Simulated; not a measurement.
## Electronic structure of ClGaH4N2 in real space

```xyz
8

Ga   -0.6987    0.2979    0.6375
N     0.9787    0.1172   -0.6090
N    -1.3510   -1.2666    0.2540
H     0.7788   -0.8158   -0.9666
Cl   -0.3891    2.2554    1.4648
H     1.0257    0.7732   -1.3802
H     1.8771    0.1155   -0.1398
H    -2.2215   -1.4770    0.7393
```

The product side of a reaction path; geometry: PBE0-D4/def2-TZVP.

Level of theory: RKS PBE0-D4/def2-TZVPP.

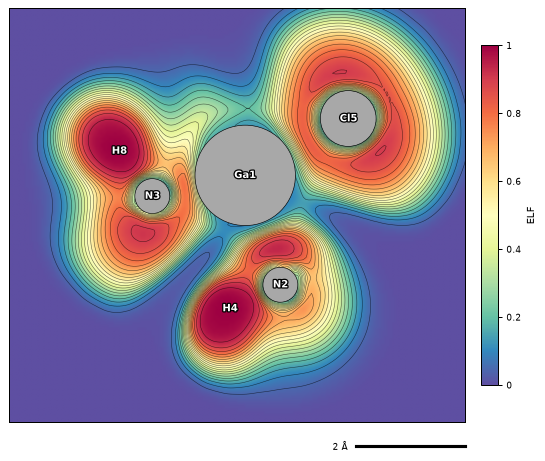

Figure 1. Electron localisation function on the plane of atoms N2, Ga1 and Cl5. Grey discs cover the atomic cores.

What does the map show?

The plane passes through Ga, N, H and Cl nuclei.
Ga–N (1.74 Å): the ELF peaks at about 0.80 in the valence shell of N, 0.6 Å from its nucleus, and is about 0.35 at the midpoint.
Ga–Cl (2.15 Å): the ELF peaks at about 0.85 in the valence shell of Cl, 0.8 Å from its nucleus, and is about 0.55 at the midpoint.
N–H (1.02 Å): the ELF climbs to about 1 towards the hydrogen, as it does in any bond to H; an ordinary covalent bond to hydrogen.
The ELF also peaks beside N3 and Cl5, away from the bonds: lone-pair regions.

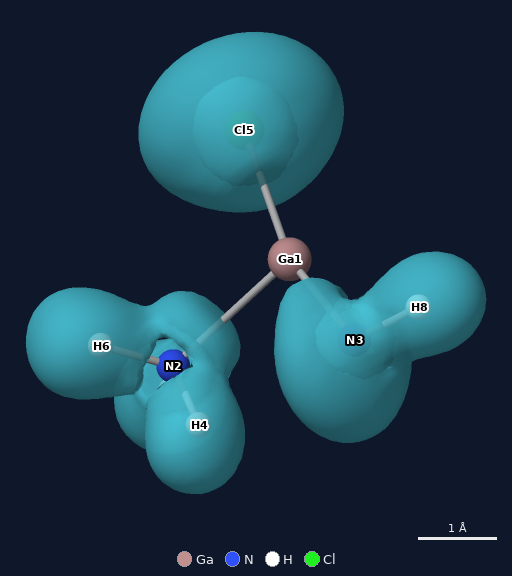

Figure 2. Isosurface of the electron localisation function at 0.75 (cyan), seen at a tilt. Core shells and regions of very low density are left out.

Describe the localisation domains.

The surface consists of one region wrapped around Cl (its valence shell) and two joined regions spread over several atoms (H, N), in which their bonds and any lone pairs are merged.

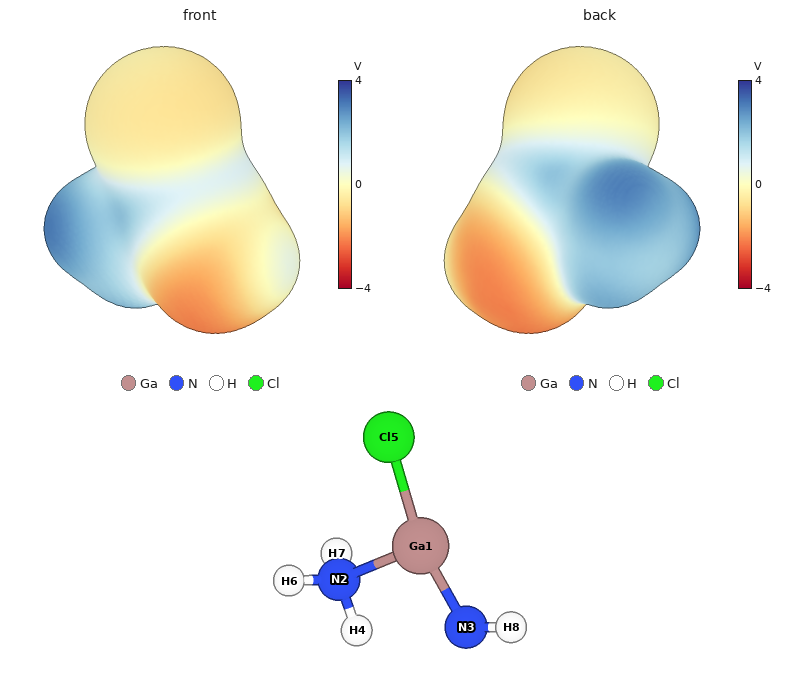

Figure 3. The electrostatic potential painted on the density surface at 0.002 e/bohr³, seen from the front and from behind; the colour scale runs from red (negative) to blue (positive). The bare structure is drawn below in the same view.

Describe the electrostatic potential map.

The most negative region (about −2.1 V, or −48 kcal/mol for a unit charge) lies over N3, the most positive (about +3.0 V, or +69 kcal/mol for a unit charge) over H6 and H7. N3 is a likely acceptor of a hydrogen bond.

Timing: the PBE0-D4/def2-TZVPP run behind this (8 atoms in its input) took 2.5 s of wall time on 4 threads of Arm Neoverse V1. The command was `dft run in.yaml --threads 4 --pin off --events-out ev --progress --plain --max-ram 9574MiB`. The host was shared, and the program was a development build.
